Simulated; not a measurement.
# Simulated STM of Os(0001)-(√3×√3)R30°-O, hcp site, part 2 of 3

Aim: Tersoff-Hamann images and vacuum spectra of Os(0001)-(√3×√3)R30°-O, hcp site.

Plane-wave DFT, PBE, built-in PAW (the session's first sound run).

So far, work function, upper face (eV): step 2 (relaxation) 5.65.

## Step 3: Images and spectra

This step: plane-wave DFT, PBE, built-in PAW; Tersoff-Hamann images.

In the Tersoff-Hamann model the current follows the density of the states between the Fermi level and the bias, at the tip's place. That density is a faint tail, so the mesh is dense, empty bands are added and converged tightly, and narrow windows give the spectrum.

File input.yaml:

```yaml
crystal:
  lattice:
    - [4.7458192127, 0.0, 0.0]
    - [2.3729096064, 4.11, 0.0]
    - [0.0, 0.0, 24.9332504132]
  atoms:
    - { symbol: Os, position: [0.0, 0.3333333333, 0.3409102247] }
    - { symbol: Os, position: [0.3333333333, 0.6666666667, 0.3409102247] }
    - { symbol: Os, position: [0.6666666667, 0.0, 0.3409102247] }
    - { symbol: Os, position: [-1.7e-09, 0.0, 0.4276710747] }
    - { symbol: Os, position: [0.333333335, 0.3333333317, 0.4276710747] }
    - { symbol: Os, position: [0.6666666667, 0.6666666683, 0.4276710747] }
    - { symbol: Os, position: [0.0, 0.3333333333, 0.5158178712] }
    - { symbol: Os, position: [0.3333333333, 0.6666666667, 0.5158178712] }
    - { symbol: Os, position: [0.6666666667, 0.0, 0.5131542078] }
    - { symbol: Os, position: [-0.0008701964, 0.0, 0.6008274605] }
    - { symbol: Os, position: [0.3342035297, 0.3324631369, 0.6008274605] }
    - { symbol: Os, position: [0.6666666667, 0.6675368631, 0.6008274605] }
    - { symbol: O, position: [0.6666666667, 1.0, 0.6537092629] }
kpoints:
  mp_grid: { grid: [18, 18, 1] }
hamiltonian:
  xc: pbe
scf:
  occupations: { method: fermi_dirac, width: 0.05 }
  convergence: { dr2_threshold: 1.0e-09 }
  n_extra_bands: 26
efield:
  axis: 3
  dipole_correction: true
  ramp_position: 0.97
  ramp_width: 0.06
output:
  band_densities:
    - { e_range: [-0.1, 0] }
    - { e_range: [-0.5, 0] }
    - { e_range: [-1.0, 0] }
    - { e_range: [0, 0.1] }
    - { e_range: [0, 0.5] }
    - { e_range: [0, 1.0] }
    - { e_range: [-2.0, -1.8] }
    - { e_range: [-1.8, -1.6] }
    - { e_range: [-1.6, -1.4] }
    - { e_range: [-1.4, -1.2] }
    - { e_range: [-1.2, -1.0] }
    - { e_range: [-1.0, -0.8] }
    - { e_range: [-0.8, -0.6] }
    - { e_range: [-0.6, -0.4] }
    - { e_range: [-0.4, -0.2] }
    - { e_range: [-0.2, 0.0] }
    - { e_range: [0.0, 0.2] }
    - { e_range: [0.2, 0.4] }
    - { e_range: [0.4, 0.6] }
    - { e_range: [0.6, 0.8] }
    - { e_range: [0.8, 1.0] }
    - { e_range: [1.0, 1.2] }
    - { e_range: [1.2, 1.4] }
    - { e_range: [1.4, 1.6] }
    - { e_range: [1.6, 1.8] }
    - { e_range: [1.8, 2.0] }
  band_residual_tolerance: 0.0001
  dos: { projected: true, e_range: [-5, 4] }
  write_potential: true
  write_density: true
  volumetric_format: npy
```

Run with:

```
> dft run input.yaml --threads 4 --pin off --max-ram 12288MiB --backend cpu --events-out ev --progress --plain --runs-dir out
```

Numbers of over 12 decimals in the logs are rounded to 6 here.

The program printed:

```text
[...]
Crystal: 13 atoms, lattice volume = 486.331 Å³
Basis set: ecut = 420 eV, 9461 PW (Γ)
Bands: 125, of which v1, the nominal top of the filled ones, is band 99 counted from 1 (98 counted from 0)
Symmetry: 6 space group operations
[...]
k-points: 37 of 324 (time reversal used)
[...]
SCF iter   1: F=—  HF=-137174.641539 eV  |F-HF|=—  |Δ(HF+E_count)|=         —  Δρ=7.12e-3  dr2=6.09e-1  ethr=1.77e-3  p=-0.026 e·Å  D=-9.66e-3 V/Å  ΔV_dip=0.24 eV  dr2_dipole=2.07e-2  V_vac-E_F(+/−)=5.60/5.36 eV  ⟨swp⟩=8.4  Hψ=21682  notcnv=0  defer=242
[...]
SCF iter  11: F=-137174.652440 eV  HF=-137174.652440 eV  |F-HF|=1.16e-10  |Δ(HF+E_count)|=   1.05e-9  Δρ=1.38e-7  dr2=1.06e-10  ethr=1.00e-12  p=-0.029 e·Å  D=-1.08e-2 V/Å  ΔV_dip=0.27 eV  dr2_dipole=2.56e-12  V_vac-E_F(+/−)=5.66/5.40 eV  ⟨swp⟩=19.7  Hψ=17210  notcnv=0
SCF 1 converged in 11 iterations: F = -137174.652440 eV  dr2 = 1.06e-10
[...]
NSCF: frozen V_eff on 9 k-points
efield: sawtooth ramp at fractional position 0.9700 (kept from the solve that this one continues, or follows in the run), width 0.0600; the density the first Hamiltonian is built on has a dipole p = -0.029 e·Å; the dipole correction subtracts the counter field D = -1.08e-2 V/Å, which shifts the + side's vacuum level by +0.27 eV against the − side's; the planar-averaged density in the ramp window peaks in size at 2.1e-6 e/Å³
WARN: The output density's exchange-correlation potential varies sharply where the density is thin. Do not read a vacuum level from v_tot or v_xc, or from such a field of the output density. On a cell that repeats whose density bears no net charge and no dipole along the vacuum's axis use v_es (v_loc + v_h of the components); under efield.dipole_correction with no amplitude use v_es + v_field, which holds any externa [...]
SCF converged after 11 iterations
Free energy (F): -137174.652440 eV
[...]
Internal energy: -137174.566076 eV  (E = F + TS)
E sigma→0 (E₀):  -137174.609258 eV
Entropy (-TS):   -0.086364 eV (-6.643 meV/atom)
Fermi energy:    5.608677 eV
Dipole field:    D = -0.010784 V/Å  (p = -0.028983 e·Å, saw-weighted, corrected)
Work function:   Φ+ = 5.6642 eV   Φ− = 5.3954 eV
[...]
--- Band table (eV; the first three rows and the last of 37) ---
  k-point 0: bands = [... 95 lower, 4.7447, 5.1773, 5.1928, 5.1928, 5.9158, 5.9984, 5.9984, 6.4477, ... 22 higher]
  k-point 1: bands = [... 95 lower, 4.7358, 5.1141, 5.1935, 5.2283, 5.6799, 5.9893, 6.0819, 6.4300, ... 22 higher]
  k-point 2: bands = [... 95 lower, 4.7048, 5.0450, 5.1834, 5.2581, 5.3498, 5.9672, 6.1392, 6.3528, ... 22 higher]
  k-point 36: bands = [... 95 lower, 5.4314, 5.9221, 5.9329, 5.9329, 6.0519, 6.0519, 6.1002, 6.1100, ... 22 higher]
--- Band densities, each state counted as filled ---
  window                                       electrons  max residual (eV)  cut levels
  e_range: [-0.1, 0]                            1.018519             3.5e-6           0
  e_range: [-0.5, 0]                            6.166667             3.5e-6           0
  e_range: [-1, 0]                             10.419753             3.5e-6           0
  e_range: [0, 0.1]                             0.962963             1.2e-5           0
  e_range: [0, 0.5]                             4.796296             2.2e-5           0
  e_range: [0, 1]                              10.722222             3.5e-5           0
  e_range: [-2, -1.8]                           3.716049             2.0e-6           0
  e_range: [-1.8, -1.6]                         2.962963             2.0e-6           0
  e_range: [-1.6, -1.4]                         3.382716             2.6e-6           0
  e_range: [-1.4, -1.2]                         1.654321             2.5e-6           0
  e_range: [-1.2, -1]                           2.037037             2.6e-6           0
  e_range: [-1, -0.8]                           1.567901             2.5e-6           0
  e_range: [-0.8, -0.6]                         1.462963             2.5e-6           0
  e_range: [-0.6, -0.4]                         2.277778             2.6e-6           0
  e_range: [-0.4, -0.2]                         2.771605             2.6e-6           0
  e_range: [-0.2, 0]                            2.339506             3.5e-6           0
  e_range: [0, 0.2]                             1.851852             1.2e-5           0
  e_range: [0.2, 0.4]                           2.240741             1.9e-5           0
  e_range: [0.4, 0.6]                           1.827160             3.5e-5           0
  e_range: [0.6, 0.8]                           2.672840             3.5e-5           0
  e_range: [0.8, 1]                             2.129630             3.3e-5           0
  e_range: [1, 1.2]                             1.950617             3.4e-5           0
  e_range: [1.2, 1.4]                           3.512346             3.3e-5           0
  e_range: [1.4, 1.6]                           2.487654             3.2e-5           0
  e_range: [1.6, 1.8]                           3.388889             3.4e-5           0
  e_range: [1.8, 2]                             3.611111             3.4e-5           0
```

Wall time 75 s (4 threads of AMD EPYC 9R14 (Zen 4), shared host); peak memory 3.1 GiB.

This step gave:

```yaml
energy_at_zero_smearing: -137174.6093 eV
work_function_upper_face: 5.664 eV
work_function_lower_face: 5.395 eV
dipole_along_the_normal: -0.02898 e·Å
decay_constant_at_minus_0p1_v: 1.415 Å⁻¹
decay_constant_at_minus_0p5_v: 1.417 Å⁻¹
decay_constant_at_minus_1_v: 1.418 Å⁻¹
decay_constant_at_plus_0p1_v: 1.446 Å⁻¹
decay_constant_at_plus_0p5_v: 1.475 Å⁻¹
decay_constant_at_plus_1_v: 1.368 Å⁻¹
step_between_the_vacuum_levels: 0.2689 eV
```

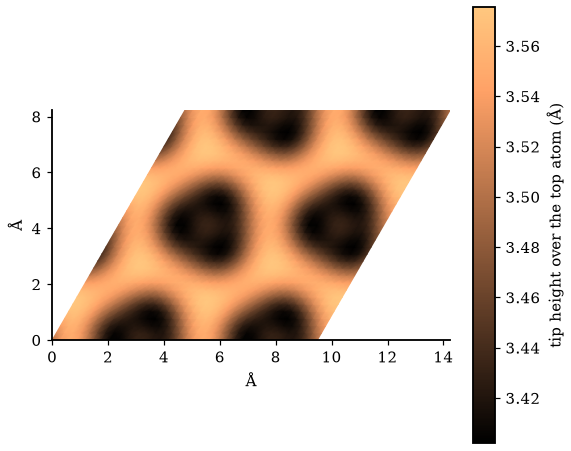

Tip height over the top atom over a1 and a2. Constant current at the density 1.356e-07 e/Å^3, sample bias +0.1 V. The cell is repeated, with its origin at the lower left corner.

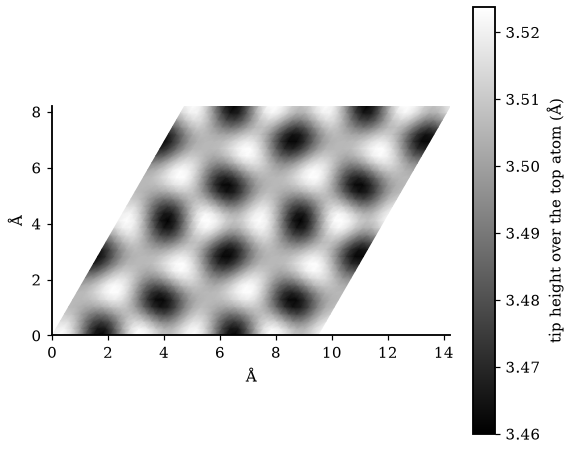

Tip height over the top atom over a1 and a2. Constant current at the density 4.735e-07 e/Å^3, sample bias +0.5 V. The cell is repeated, with its origin at the lower left corner.

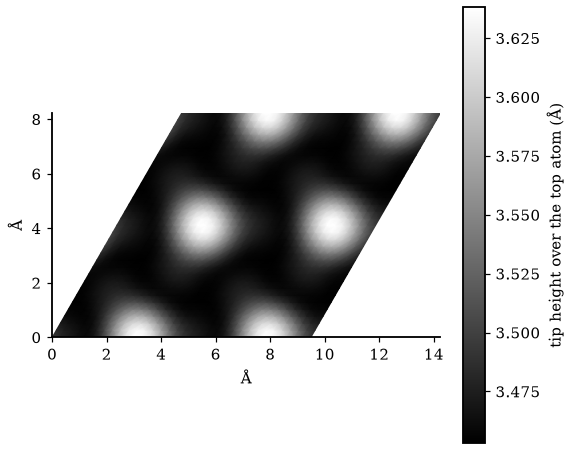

Tip height over the top atom over a1 and a2. Constant current at the density 1.135e-06 e/Å^3, sample bias +1 V. The cell is repeated, with its origin at the lower left corner.

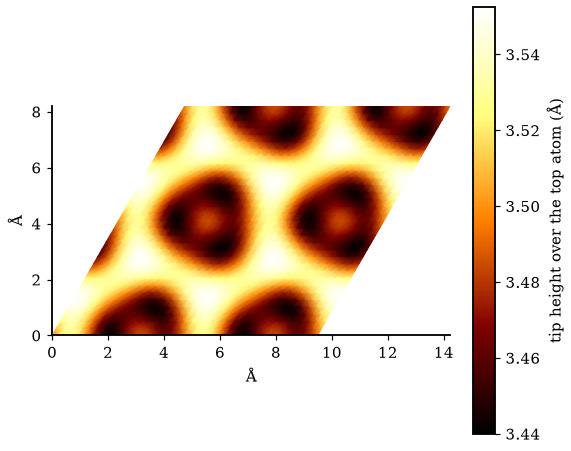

Tip height over the top atom over a1 and a2. Constant current at the density 1.476e-06 e/Å^3, sample bias -1 V. The cell is repeated, with its origin at the lower left corner.

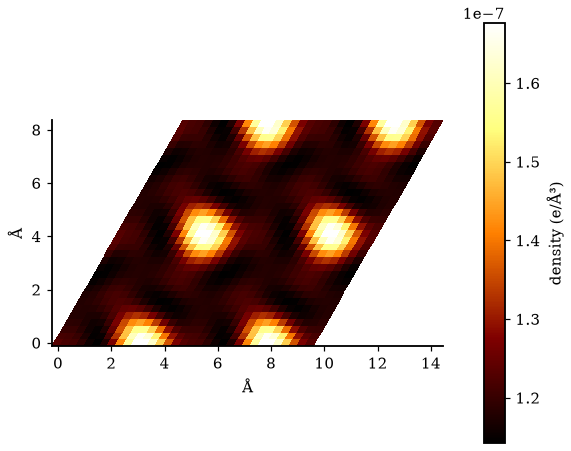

Density over a1 and a2. Constant height 3.5 Å over the top atom, sample bias -0.1 V. The cell is repeated, with its origin at the lower left corner.

The local density of states 4 A over the top atom by energy, zero at the Fermi level; values in e/(Å³ eV):

```csv
energy (eV),mean over the cell,over O (atom 13),over Os (atom 10)
-1.90,1.6e-7,9.2e-8,1.6e-7
-1.70,1.2e-7,1.0e-7,1.2e-7
-1.50,3.8e-7,2.4e-7,3.9e-7
-1.30,1.9e-7,1.4e-7,1.9e-7
-1.10,2.4e-7,3.2e-7,2.3e-7
-0.90,2.3e-7,4.4e-7,2.2e-7
-0.70,1.4e-7,1.3e-7,1.4e-7
-0.50,7.0e-7,3.3e-7,7.1e-7
-0.30,3.5e-7,2.7e-7,3.4e-7
-0.10,3.6e-7,3.9e-7,3.6e-7
-0.05,3.0e-7,3.6e-7,3.0e-7
0.05,3.2e-7,2.1e-7,3.2e-7
0.10,2.6e-7,2.1e-7,2.6e-7
0.30,1.8e-7,2.0e-7,2.0e-7
0.50,2.0e-7,3.5e-7,1.9e-7
0.70,3.3e-7,6.1e-7,3.1e-7
0.90,4.5e-7,6.3e-7,4.4e-7
1.10,6.8e-7,7.6e-7,6.6e-7
1.30,4.4e-7,9.3e-7,4.1e-7
1.50,7.0e-7,8.8e-7,6.8e-7
1.70,2.0e-6,2.4e-6,2.0e-6
1.90,6.7e-6,9.3e-6,6.7e-6
```

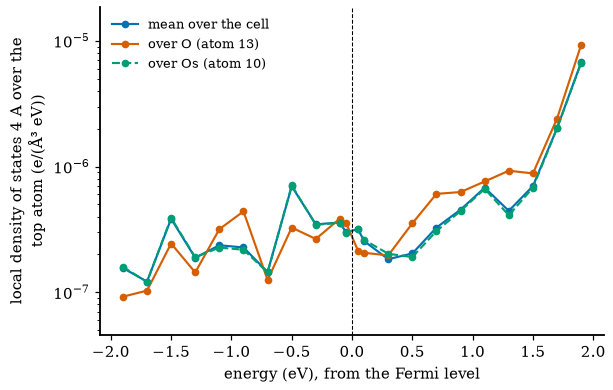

Local density of states 4 A over the top atom against energy.

States from 0 to 0.1 eV. The planar mean of the window's density by height over the top atom:

```csv
height over the top atom (Å),planar mean of the window's density (e/Å³)
1.50,5.1e-5
1.75,2.4e-5
2.00,1.1e-5
2.25,5.4e-6
2.50,2.6e-6
2.75,1.2e-6
3.00,5.9e-7
3.25,2.8e-7
3.50,1.4e-7
3.75,6.5e-8
4.00,3.2e-8
4.25,1.5e-8
4.50,7.5e-9
4.75,3.7e-9
5.00,1.8e-9
5.25,8.9e-10
5.50,4.4e-10
5.75,2.2e-10
6.00,1.1e-10
6.25,5.7e-11
6.50,3.0e-11
6.75,1.7e-11
7.00,1.1e-11
```

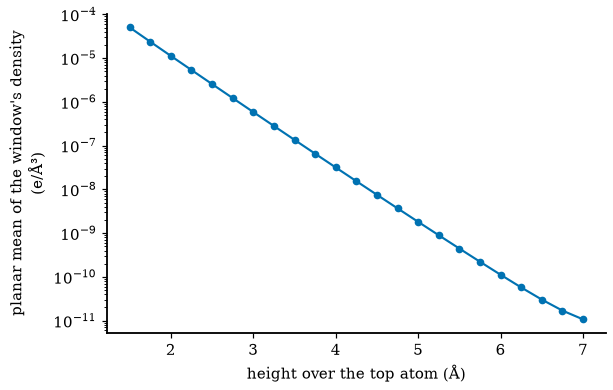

Planar mean of the window's density, plotted against height over the top atom.

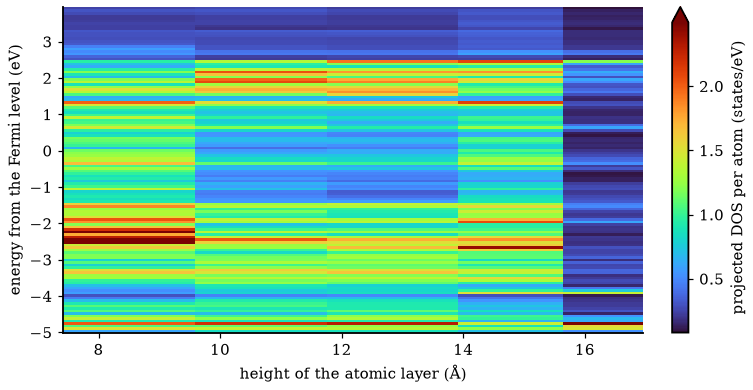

Projected DOS per atom over height of the atomic layer and energy from the Fermi level. Layers: Os3 Os3 Os3 Os3 O from below.

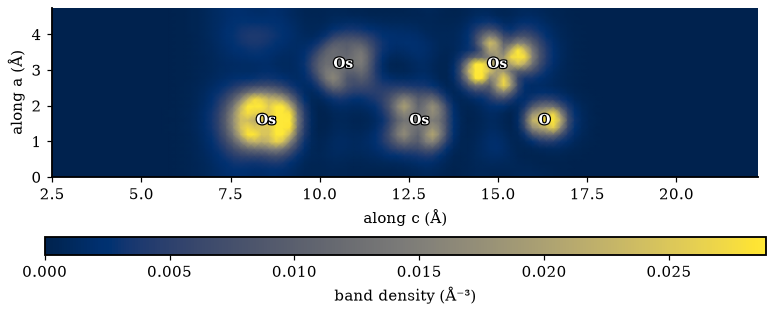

Band density in the ca plane at fractional y = 0.000, with atoms of Os and O within 0.2 Å of it. The map starts off the cell's origin, so that atoms lie inside it. The far vacuum is left out of the map.

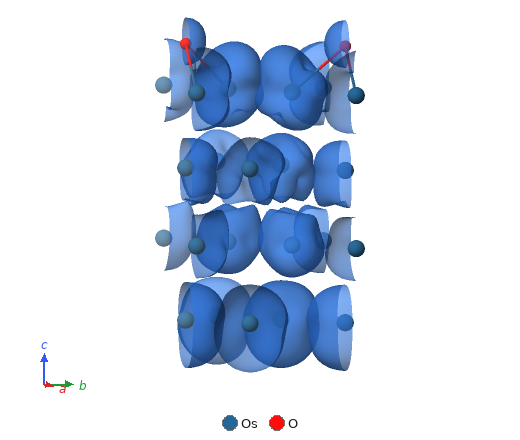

Surface of band density = 0.0053 Å⁻³, which holds about 70 % of the integral of its size. Bonds to atoms that aren't drawn are left out.

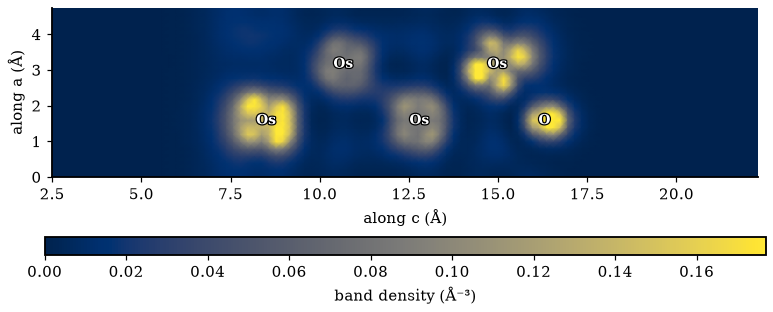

Band density in the ca plane at fractional y = 0.000, with atoms of Os and O within 0.2 Å of it. The map starts off the cell's origin, so that atoms lie inside it. The far vacuum is left out of the map.

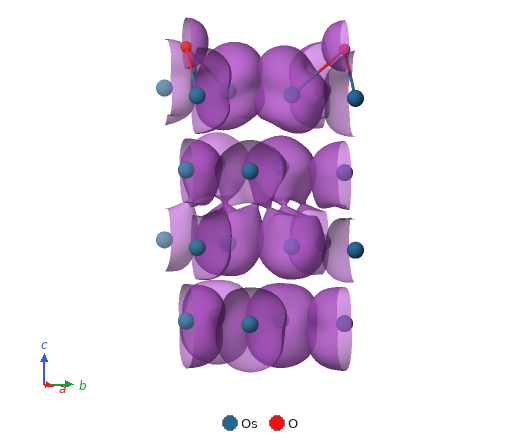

Surface of band density = 0.029 Å⁻³, which holds about 70 % of the integral of its size. Bonds to atoms that aren't drawn are left out.

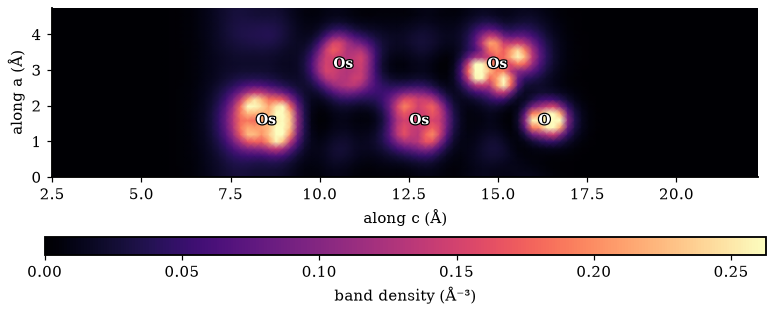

Band density in the ca plane at fractional y = 0.000, with atoms of Os and O within 0.2 Å of it. The map starts off the cell's origin, so that atoms lie inside it. The far vacuum is left out of the map.

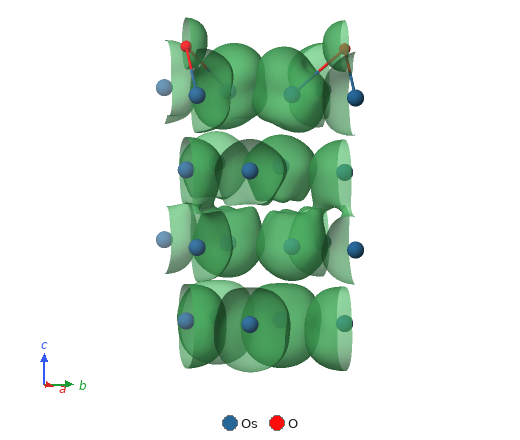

Surface of band density = 0.046 Å⁻³, which holds about 70 % of the integral of its size. Bonds to atoms that aren't drawn are left out.

By hand: a state at energy E under a flat barrier decays with κ = 0.512 √(barrier in eV) Å⁻¹. For the window at +0.1 V the mean barrier is 5.66 − (+0.05) = 5.61 eV, so κ = 1.21 Å⁻¹ for states at the zone centre; the fit gives 1.45 Å⁻¹. It is larger, as for states with momentum along the surface, which decay faster.

Over the biases and setpoints the corrugation runs from 0.065 to 0.19 Å.

(Part 2 of 3 ends here.)

[Logs are printed without paths, hosts, clocks, repeated set-up lines and the standing remarks that a program may print on its own settings, such as how far it seeks lower states.]

[Hosts, paths, dates, database ids (printed as entryN), source tags and the programs' standing remarks are cut or masked in the printed files.]
